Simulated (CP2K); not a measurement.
# NEXAFS of chloroketene from linear-response TDDFT, part 2 of 2

Aim: the absorption lines of gas-phase chloroketene (Cl L₂,₃ and C K edges), atom by atom, and how they depend on functional, basis and the core-level correction.

CP2K 2026.2; core excitations of chloroketene by linear-response TDDFT with core-valence separation.

So far. Step 2 (Geometry): The optimisation converged. Bond lengths (Å): O1–C2 1.177, C2–C3 1.323, C3–Cl4 1.737, C–H 1.086. Step 4 (GW2X correction, Cl L₂,₃ edge): The lowest line over the strength cut lies at 200.99 eV, against 198.26 eV (PBEh(45%), aug-pc-2).

**5. C K edge, PBEh(45%), aug-pc-2**

Level of this step: core excitations by linear-response TDDFT with core-valence separation, all-electron GAPW, PBEh(45%) (CP2K).

One atom of each bonding pattern is excited: C2 (bonded to C and O) and C3 (bonded to C, Cl and H).

Input file run.inp:

```
&GLOBAL
  PROJECT mol
  RUN_TYPE ENERGY
  PRINT_LEVEL LOW
  PREFERRED_DIAG_LIBRARY SCALAPACK
&END GLOBAL
&FORCE_EVAL
  &DFT
    BASIS_SET_FILE_NAME EMSL_BASIS_SETS
    POTENTIAL_FILE_NAME POTENTIAL
    AUTO_BASIS RI_XAS MEDIUM
    CHARGE 0
    &MGRID
      CUTOFF 300
      REL_CUTOFF 50
      NGRIDS 5
    &END MGRID
    &QS
      METHOD GAPW
    &END QS
    &POISSON
      PERIODIC NONE
      PSOLVER WAVELET
    &END POISSON
    &SCF
      SCF_GUESS ATOMIC
      EPS_SCF 1.0E-07
      MAX_SCF 60
    &END SCF
    &XC
      &XC_FUNCTIONAL
        &HYB_GGA_XC_PBEH
          _BETA 0.45
        &END HYB_GGA_XC_PBEH
      &END XC_FUNCTIONAL
      &HF
        FRACTION 0.45
        &MEMORY
          MAX_MEMORY 4800
        &END MEMORY
      &END HF
    &END XC
    &XAS_TDP
      &DONOR_STATES
        DEFINE_EXCITED BY_INDEX
        ATOM_LIST 2 3
        STATE_TYPES 1s 1s
        N_SEARCH 8
        LOCALIZE
      &END DONOR_STATES
      TAMM_DANCOFF T
      N_EXCITED 30
      GRID C 150 200
      &KERNEL
        RI_REGION 3
        &XC_FUNCTIONAL
          &HYB_GGA_XC_PBEH
            _BETA 0.45
          &END HYB_GGA_XC_PBEH
        &END XC_FUNCTIONAL
        &EXACT_EXCHANGE
          FRACTION 0.45
        &END EXACT_EXCHANGE
      &END KERNEL
    &END XAS_TDP
    &LOCALIZE
    &END LOCALIZE
  &END DFT
  &SUBSYS
    &CELL
      ABC 12 12 12
      PERIODIC NONE
    &END CELL
    &TOPOLOGY
      &CENTER_COORDINATES
      &END CENTER_COORDINATES
    &END TOPOLOGY
    &COORD
      O     1.998761   -0.176348   -0.266475
      C     0.846870   -0.009492   -0.092243
      C    -0.448097    0.177655    0.101416
      Cl   -1.561255   -1.126379   -0.179807
      H    -0.836279    1.134565    0.437109
    &END COORD
    &KIND O
      BASIS_SET aug-pc-2
      POTENTIAL ALL
    &END KIND
    &KIND C
      BASIS_SET aug-pc-2
      POTENTIAL ALL
    &END KIND
    &KIND Cl
      BASIS_SET aug-pc-2
      POTENTIAL ALL
    &END KIND
    &KIND H
      BASIS_SET aug-pc-2
      POTENTIAL ALL
    &END KIND
  &END SUBSYS
&END FORCE_EVAL
```

Started as:

```sh
OMP_NUM_THREADS=2 cp2k.psmp -i run.inp -o run.out
```

Numbers of over 12 decimals in the logs are rounded to 6 here.

Log:

```text
 [... SCF ...]
 Total energy:                                              -611.975096
 [...]
  # Start of calculations for donor state of type 1s for atom   2 of kind C
    The following localized MO(s) have been associated with the donor state(s)
    based on the overlap with the components of a minimal STO basis:
                                             Spin   MO index     overlap(sum)
                                                1          3          0.99732
[...]
Mulliken population analysis retricted to the associated MO(s) yields:
                                                  Spin  MO index     charge
                                                     1         4      0.999
    Calculations done:
    First singlet XAS excitation energy (eV):                281.954922
  !===========================================================================!
  !     End of TDDFPT driven X-rays absorption spectroscopy calculations      !
  !===========================================================================!
 ENERGY| Total FORCE_EVAL ( QS ) energy [hartree]           -611.975096
```

Run time: 95 s. Hardware: 2 threads of Arm Neoverse V1, shared host; peak memory 2.6 GiB.

211 basis functions. The leading line of an atom is its first one with 35 % of the strongest within 2.5 eV of its lowest line over the strength cut. The first lines with a strength over 0.0015, states within 0.01 eV together:

| atom | energy (eV) | states | strength, one atom |
| --- | --- | --- | --- |
| C2 (bonded to C and O) | 281.61 | 1 | 0.0744 |
|  | 284.95 | 1 | 0.0747 |
|  | 288.71 | 1 | 0.0041 |
|  | 290.46 | 1 | 0.0016 |
|  | 291.73 | 1 | 0.0040 |
|  | 292.63 | 1 | 0.0015 |
|  | 292.76 | 1 | 0.0036 |
| C3 (bonded to C, Cl and H) | 281.95 | 1 | 0.0145 |
|  | 284.01 | 1 | 0.0419 |
|  | 284.76 | 1 | 0.0126 |
|  | 285.82 | 1 | 0.0225 |
|  | 286.46 | 1 | 0.0189 |
|  | 286.97 | 1 | 0.0030 |
|  | 287.00 | 1 | 0.0024 |

On this uncorrected scale the thresholds (GW2X ionisation energy less its shift, from the run below) lie at C2 289.9 and C3 287.8 eV; lines above them are discretised continuum.

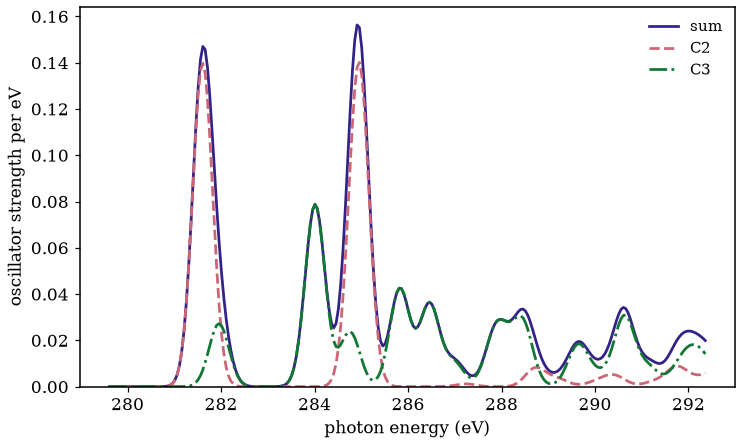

The C K spectrum of all atoms, Gaussian full width 0.5 eV.

**6. GW2X correction, C K edge**

Changed: GW2X switched on. The orbitals of the earlier run with this functional and basis are copied in, so most of the SCF is skipped.

Edit run.inp of step 5 so:

```diff
@@ -25,3 +25,3 @@
     &SCF
-      SCF_GUESS ATOMIC
+      SCF_GUESS RESTART
       EPS_SCF 1.0E-07
@@ -64,2 +64,4 @@
       &END KERNEL
+      &GW2X
+      &END GW2X
     &END XAS_TDP
```

Log:

```text
 [... SCF ...]
 Total energy:                                              -611.975096
 [...]
  # Start of calculations for donor state of type 1s for atom   2 of kind C
    The following localized MO(s) have been associated with the donor state(s)
    based on the overlap with the components of a minimal STO basis:
                                             Spin   MO index     overlap(sum)
                                                1          3          0.99732
[...]
4                        0.000004
      Final GW2X shift for this donor MO (eV):   4.685258
    Calculations done:
    First singlet XAS excitation energy (eV):                286.640181
    Ionization potentials for XPS (GW2X):                    292.494911
  !===========================================================================!
  !     End of TDDFPT driven X-rays absorption spectroscopy calculations      !
  !===========================================================================!
 ENERGY| Total FORCE_EVAL ( QS ) energy [hartree]           -610.687398
```

Elapsed: 49 s, on 2 threads; peak memory 2.9 GiB.

The closing ENERGY line (-610.687 Ha) differs from the SCF total energy (-611.975 Ha); it is printed after the GW2X step and isn't used here.

Against PBEh(45%) in aug-pc-2, the leading lines move by +6.00 eV (C2, to 287.61) and +4.69 eV (C3, to 288.70).

| atom | GW2X shift (eV) | core ionisation energy (eV) | leading line (eV) | term value (eV) |
| --- | --- | --- | --- | --- |
| C2 | 6.00 | 295.91 | 287.61 | 8.30 |
| C3 | 4.69 | 292.49 | 288.70 | 3.79 |

**7. Another functional, Cl L₂,₃ edge**

Changed: functional from PBEh(45%) to BHandHLYP.

Input file run.inp:

```
&GLOBAL
  PROJECT mol
  RUN_TYPE ENERGY
  PRINT_LEVEL LOW
  PREFERRED_DIAG_LIBRARY SCALAPACK
&END GLOBAL
&FORCE_EVAL
  &DFT
    BASIS_SET_FILE_NAME EMSL_BASIS_SETS
    POTENTIAL_FILE_NAME POTENTIAL
    AUTO_BASIS RI_XAS MEDIUM
    CHARGE 0
    &MGRID
      CUTOFF 300
      REL_CUTOFF 50
      NGRIDS 5
    &END MGRID
    &QS
      METHOD GAPW
    &END QS
    &POISSON
      PERIODIC NONE
      PSOLVER WAVELET
    &END POISSON
    &SCF
      SCF_GUESS ATOMIC
      EPS_SCF 1.0E-07
      MAX_SCF 60
    &END SCF
    &RELATIVISTIC
      METHOD ZORA
      ZORA_TYPE MP
      TRANSFORMATION ATOM
    &END RELATIVISTIC
    &XC
      &XC_FUNCTIONAL
        &HYB_GGA_XC_BHANDHLYP
        &END HYB_GGA_XC_BHANDHLYP
      &END XC_FUNCTIONAL
      &HF
        FRACTION 0.5
        &MEMORY
          MAX_MEMORY 4800
        &END MEMORY
      &END HF
    &END XC
    &XAS_TDP
      &DONOR_STATES
        DEFINE_EXCITED BY_INDEX
        ATOM_LIST 4
        STATE_TYPES 2p
        N_SEARCH 8
        LOCALIZE
      &END DONOR_STATES
      TAMM_DANCOFF T
      N_EXCITED 16
      EXCITATIONS RCS_SINGLET
      EXCITATIONS RCS_TRIPLET
      SOC
      GRID Cl 150 200
      &KERNEL
        RI_REGION 3
        &XC_FUNCTIONAL
          &HYB_GGA_XC_BHANDHLYP
          &END HYB_GGA_XC_BHANDHLYP
        &END XC_FUNCTIONAL
        &EXACT_EXCHANGE
          FRACTION 0.5
        &END EXACT_EXCHANGE
      &END KERNEL
    &END XAS_TDP
    &LOCALIZE
    &END LOCALIZE
  &END DFT
  &SUBSYS
    &CELL
      ABC 12 12 12
      PERIODIC NONE
    &END CELL
    &TOPOLOGY
      &CENTER_COORDINATES
      &END CENTER_COORDINATES
    &END TOPOLOGY
    &COORD
      O     1.998761   -0.176348   -0.266475
      C     0.846870   -0.009492   -0.092243
      C    -0.448097    0.177655    0.101416
      Cl   -1.561255   -1.126379   -0.179807
      H    -0.836279    1.134565    0.437109
    &END COORD
    &KIND O
      BASIS_SET aug-pc-2
      POTENTIAL ALL
    &END KIND
    &KIND C
      BASIS_SET aug-pc-2
      POTENTIAL ALL
    &END KIND
    &KIND Cl
      BASIS_SET aug-pc-2
      POTENTIAL ALL
    &END KIND
    &KIND H
      BASIS_SET aug-pc-2
      POTENTIAL ALL
    &END KIND
  &END SUBSYS
&END FORCE_EVAL
```

Log:

```text
 [... SCF ...]
 Total energy:                                              -614.274180
 [...]
  # Start of calculations for donor state of type 2p for atom   4 of kind Cl
    The following localized MO(s) have been associated with the donor state(s)
    based on the overlap with the components of a minimal STO basis:
                                             Spin   MO index     overlap(sum)
                                                1          6          1.61781
[...]
1         8      1.000
    Calculations done:
    First singlet XAS excitation energy (eV):                200.116339
    First triplet XAS excitation energy (eV):                199.851720
    First SOC XAS excitation energy (eV):                    199.337008
  !===========================================================================!
  !     End of TDDFPT driven X-rays absorption spectroscopy calculations      !
  !===========================================================================!
 ENERGY| Total FORCE_EVAL ( QS ) energy [hartree]           -614.274180
```

Wall time 2 min (2 threads); peak memory 2.5 GiB.

The lowest line over the strength cut lies at 199.50 eV, against 198.26 eV (PBEh(45%), aug-pc-2).

**8. Another basis, Cl L₂,₃ edge**

Changed: basis from aug-pc-2 to pc-1.

Input file run.inp:

```
&GLOBAL
  PROJECT mol
  RUN_TYPE ENERGY
  PRINT_LEVEL LOW
  PREFERRED_DIAG_LIBRARY SCALAPACK
&END GLOBAL
&FORCE_EVAL
  &DFT
    BASIS_SET_FILE_NAME EMSL_BASIS_SETS
    POTENTIAL_FILE_NAME POTENTIAL
    AUTO_BASIS RI_XAS MEDIUM
    CHARGE 0
    &MGRID
      CUTOFF 300
      REL_CUTOFF 50
      NGRIDS 5
    &END MGRID
    &QS
      METHOD GAPW
    &END QS
    &POISSON
      PERIODIC NONE
      PSOLVER WAVELET
    &END POISSON
    &SCF
      SCF_GUESS ATOMIC
      EPS_SCF 1.0E-07
      MAX_SCF 60
    &END SCF
    &RELATIVISTIC
      METHOD ZORA
      ZORA_TYPE MP
      TRANSFORMATION ATOM
    &END RELATIVISTIC
    &XC
      &XC_FUNCTIONAL
        &HYB_GGA_XC_PBEH
          _BETA 0.45
        &END HYB_GGA_XC_PBEH
      &END XC_FUNCTIONAL
      &HF
        FRACTION 0.45
        &MEMORY
          MAX_MEMORY 4800
        &END MEMORY
      &END HF
    &END XC
    &XAS_TDP
      &DONOR_STATES
        DEFINE_EXCITED BY_INDEX
        ATOM_LIST 4
        STATE_TYPES 2p
        N_SEARCH 8
        LOCALIZE
      &END DONOR_STATES
      TAMM_DANCOFF T
      N_EXCITED 16
      EXCITATIONS RCS_SINGLET
      EXCITATIONS RCS_TRIPLET
      SOC
      GRID Cl 150 200
      &KERNEL
        RI_REGION 3
        &XC_FUNCTIONAL
          &HYB_GGA_XC_PBEH
            _BETA 0.45
          &END HYB_GGA_XC_PBEH
        &END XC_FUNCTIONAL
        &EXACT_EXCHANGE
          FRACTION 0.45
        &END EXACT_EXCHANGE
      &END KERNEL
    &END XAS_TDP
    &LOCALIZE
    &END LOCALIZE
  &END DFT
  &SUBSYS
    &CELL
      ABC 12 12 12
      PERIODIC NONE
    &END CELL
    &TOPOLOGY
      &CENTER_COORDINATES
      &END CENTER_COORDINATES
    &END TOPOLOGY
    &COORD
      O     1.998761   -0.176348   -0.266475
      C     0.846870   -0.009492   -0.092243
      C    -0.448097    0.177655    0.101416
      Cl   -1.561255   -1.126379   -0.179807
      H    -0.836279    1.134565    0.437109
    &END COORD
    &KIND O
      BASIS_SET pc-1
      POTENTIAL ALL
    &END KIND
    &KIND C
      BASIS_SET pc-1
      POTENTIAL ALL
    &END KIND
    &KIND Cl
      BASIS_SET pc-1
      POTENTIAL ALL
    &END KIND
    &KIND H
      BASIS_SET pc-1
      POTENTIAL ALL
    &END KIND
  &END SUBSYS
&END FORCE_EVAL
```

Log:

```text
 [... SCF ...]
 Total energy:                                              -613.988420
 [...]
  # Start of calculations for donor state of type 2p for atom   4 of kind Cl
    The following localized MO(s) have been associated with the donor state(s)
    based on the overlap with the components of a minimal STO basis:
                                             Spin   MO index     overlap(sum)
                                                1          6          1.61426
[...]
1         8      1.000
    Calculations done:
    First singlet XAS excitation energy (eV):                198.654037
    First triplet XAS excitation energy (eV):                198.431082
    First SOC XAS excitation energy (eV):                    197.909795
  !===========================================================================!
  !     End of TDDFPT driven X-rays absorption spectroscopy calculations      !
  !===========================================================================!
 ENERGY| Total FORCE_EVAL ( QS ) energy [hartree]           -613.988420
```

It took 32 s on 2 threads; peak memory 1 GiB.

The lowest line over the strength cut lies at 198.06 eV, against 198.26 eV (PBEh(45%), aug-pc-2).

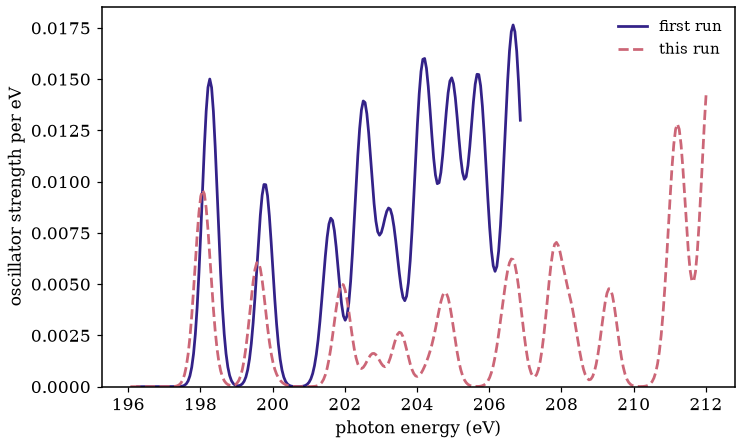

This run beside the first.

**9. Another basis, C K edge**

Changed: basis from aug-pc-2 to pc-1.

Edit run.inp of step 5 so:

```diff
@@ -85,3 +85,3 @@
     &KIND O
-      BASIS_SET aug-pc-2
+      BASIS_SET pc-1
       POTENTIAL ALL
@@ -89,3 +89,3 @@
     &KIND C
-      BASIS_SET aug-pc-2
+      BASIS_SET pc-1
       POTENTIAL ALL
@@ -93,3 +93,3 @@
     &KIND Cl
-      BASIS_SET aug-pc-2
+      BASIS_SET pc-1
       POTENTIAL ALL
@@ -97,3 +97,3 @@
     &KIND H
-      BASIS_SET aug-pc-2
+      BASIS_SET pc-1
       POTENTIAL ALL
```

Log:

```text
 [... SCF ...]
 Total energy:                                              -611.851583
 [...]
  # Start of calculations for donor state of type 1s for atom   2 of kind C
    The following localized MO(s) have been associated with the donor state(s)
    based on the overlap with the components of a minimal STO basis:
                                             Spin   MO index     overlap(sum)
                                                1          3          0.99867
[...]
Mulliken population analysis retricted to the associated MO(s) yields:
                                                  Spin  MO index     charge
                                                     1         4      0.999
    Calculations done:
    First singlet XAS excitation energy (eV):                281.834836
  !===========================================================================!
  !     End of TDDFPT driven X-rays absorption spectroscopy calculations      !
  !===========================================================================!
 ENERGY| Total FORCE_EVAL ( QS ) energy [hartree]           -611.851583
```

Elapsed: 33 s, on 2 threads; peak memory 1.1 GiB; 50 s of CPU time.

Against PBEh(45%) in aug-pc-2, the leading lines move by -0.02 eV (C2, to 281.59) and -0.03 eV (C3, to 283.98). The next line of C2 over the strength cut lies 3.41 eV higher, against 3.34.

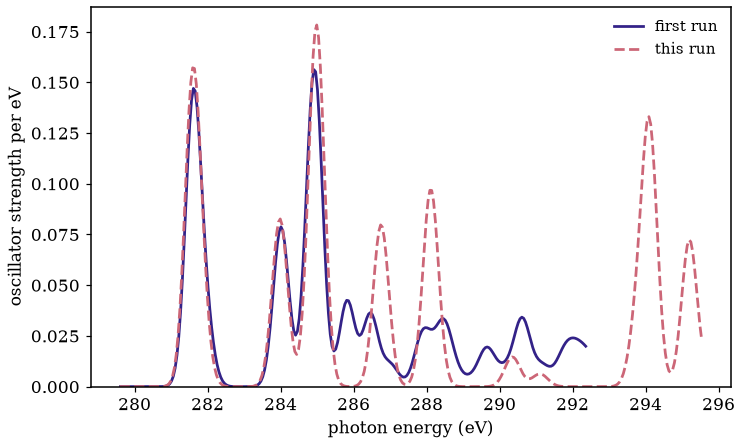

This run beside the first.

**10. Another basis, Cl L₂,₃ edge**

Changed: basis from aug-pc-2 to aug-pc-1.

Input file run.inp:

```
&GLOBAL
  PROJECT mol
  RUN_TYPE ENERGY
  PRINT_LEVEL LOW
  PREFERRED_DIAG_LIBRARY SCALAPACK
&END GLOBAL
&FORCE_EVAL
  &DFT
    BASIS_SET_FILE_NAME EMSL_BASIS_SETS
    POTENTIAL_FILE_NAME POTENTIAL
    AUTO_BASIS RI_XAS MEDIUM
    CHARGE 0
    &MGRID
      CUTOFF 300
      REL_CUTOFF 50
      NGRIDS 5
    &END MGRID
    &QS
      METHOD GAPW
    &END QS
    &POISSON
      PERIODIC NONE
      PSOLVER WAVELET
    &END POISSON
    &SCF
      SCF_GUESS ATOMIC
      EPS_SCF 1.0E-07
      MAX_SCF 60
    &END SCF
    &RELATIVISTIC
      METHOD ZORA
      ZORA_TYPE MP
      TRANSFORMATION ATOM
    &END RELATIVISTIC
    &XC
      &XC_FUNCTIONAL
        &HYB_GGA_XC_PBEH
          _BETA 0.45
        &END HYB_GGA_XC_PBEH
      &END XC_FUNCTIONAL
      &HF
        FRACTION 0.45
        &MEMORY
          MAX_MEMORY 4800
        &END MEMORY
      &END HF
    &END XC
    &XAS_TDP
      &DONOR_STATES
        DEFINE_EXCITED BY_INDEX
        ATOM_LIST 4
        STATE_TYPES 2p
        N_SEARCH 8
        LOCALIZE
      &END DONOR_STATES
      TAMM_DANCOFF T
      N_EXCITED 16
      EXCITATIONS RCS_SINGLET
      EXCITATIONS RCS_TRIPLET
      SOC
      GRID Cl 150 200
      &KERNEL
        RI_REGION 3
        &XC_FUNCTIONAL
          &HYB_GGA_XC_PBEH
            _BETA 0.45
          &END HYB_GGA_XC_PBEH
        &END XC_FUNCTIONAL
        &EXACT_EXCHANGE
          FRACTION 0.45
        &END EXACT_EXCHANGE
      &END KERNEL
    &END XAS_TDP
    &LOCALIZE
    &END LOCALIZE
  &END DFT
  &SUBSYS
    &CELL
      ABC 12 12 12
      PERIODIC NONE
    &END CELL
    &TOPOLOGY
      &CENTER_COORDINATES
      &END CENTER_COORDINATES
    &END TOPOLOGY
    &COORD
      O     1.998761   -0.176348   -0.266475
      C     0.846870   -0.009492   -0.092243
      C    -0.448097    0.177655    0.101416
      Cl   -1.561255   -1.126379   -0.179807
      H    -0.836279    1.134565    0.437109
    &END COORD
    &KIND O
      BASIS_SET aug-pc-1
      POTENTIAL ALL
    &END KIND
    &KIND C
      BASIS_SET aug-pc-1
      POTENTIAL ALL
    &END KIND
    &KIND Cl
      BASIS_SET aug-pc-1
      POTENTIAL ALL
    &END KIND
    &KIND H
      BASIS_SET aug-pc-1
      POTENTIAL ALL
    &END KIND
  &END SUBSYS
&END FORCE_EVAL
```

Log:

```text
 [... SCF ...]
 Total energy:                                              -614.001341
 [...]
  # Start of calculations for donor state of type 2p for atom   4 of kind Cl
    The following localized MO(s) have been associated with the donor state(s)
    based on the overlap with the components of a minimal STO basis:
                                             Spin   MO index     overlap(sum)
                                                1          6          1.61489
[...]
1         8      1.000
    Calculations done:
    First singlet XAS excitation energy (eV):                198.703909
    First triplet XAS excitation energy (eV):                198.488347
    First SOC XAS excitation energy (eV):                    197.964347
  !===========================================================================!
  !     End of TDDFPT driven X-rays absorption spectroscopy calculations      !
  !===========================================================================!
 ENERGY| Total FORCE_EVAL ( QS ) energy [hartree]           -614.001341
```

Wall time 42 s (2 threads); peak memory 1.2 GiB.

The lowest line over the strength cut lies at 198.11 eV, against 198.26 eV (PBEh(45%), aug-pc-2).

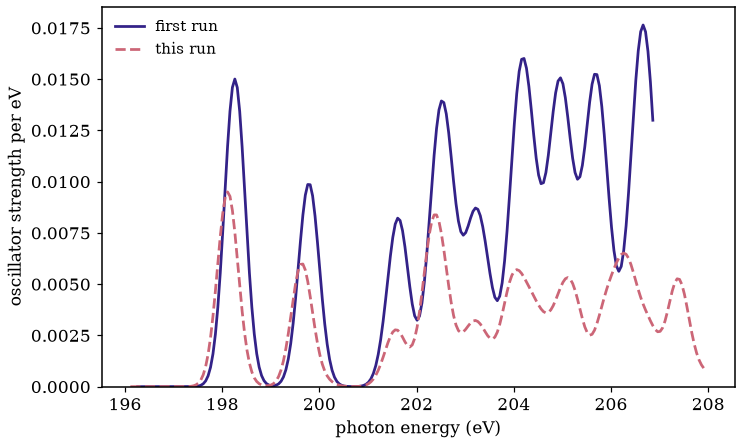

This run beside the first.

**11. The Cl L₂,₃ edge level by level**

| level | exact exchange (%) | Cl4 (eV) |
| --- | --- | --- |
| PBEh(45%) | 45 | 198.3 |
| BHandHLYP | 50 | 199.5 |
| PBEh(45%) + GW2X | 45 | 201.0 |

First maxima of the broadened partial spectra.

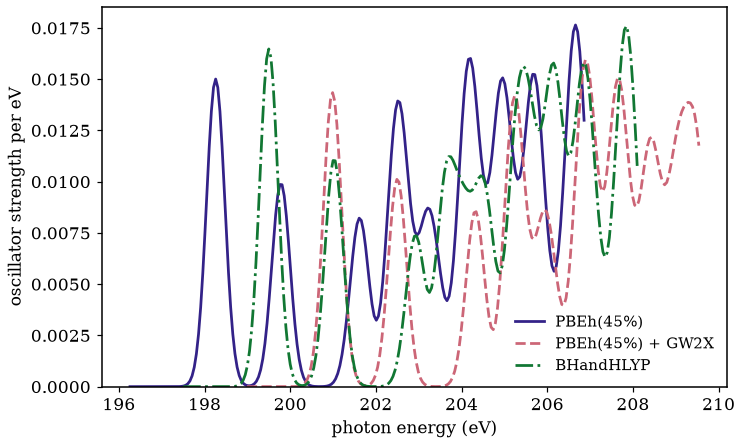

The spectrum at each level.

**12. The C K edge level by level**

| level | exact exchange (%) | C2 (eV) | C3 (eV) |
| --- | --- | --- | --- |
| PBEh(45%) | 45 | 281.61 | 284.01* |
| PBEh(45%) + GW2X | 45 | 287.61 | 288.70* |

Leading lines; a star marks one with a weaker line over the strength cut below it.

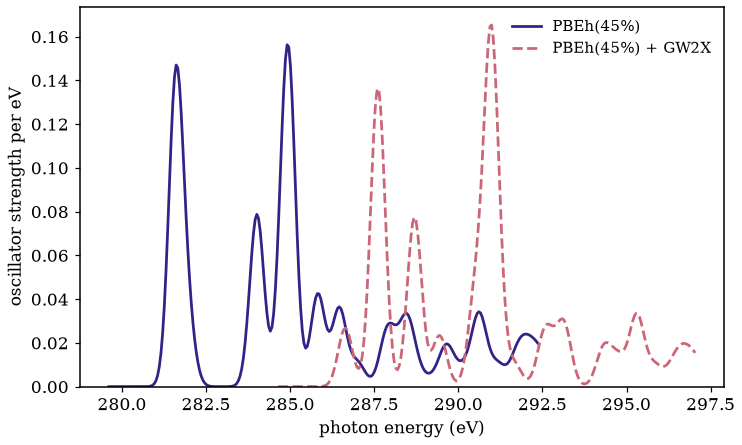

The spectrum at each level.

**13. Outcome**

```json
{
 "C 1s ionisation energy, PBEh(45%) + GW2X": "C2 295.91 and C3 292.49 eV",
 "Cl L₂,₃ edge, leading lines, PBEh(45%) + GW2X": "Cl4 200.99 eV",
 "C K edge, leading lines, PBEh(45%) + GW2X": "C2 287.61 eV and C3 288.70 eV"
}
```

In words: At PBEh(45%) + GW2X the leading lines run from C2 (bonded to C and O) to C3 (bonded to C, Cl and H) over 1.09 eV. Lines are vertical, at one geometry, with no vibrational structure. GW2X ionisation energies and lines can be off by 1 to 2 eV either way, and a good line position may hide errors that cancel. Rydberg lines, and the discretised continuum above threshold, depend on the basis and the box.

[Banner, clock and machine lines of the logs are left out without a mark of their own.]

[Logs are printed without paths, hosts, clocks, repeated set-up lines and the standing remarks that a program may print on its own settings, such as how far it seeks lower states.]

[Hosts, paths, dates, database ids (printed as entryN), source tags and the programs' standing remarks are cut or masked in the printed files.]
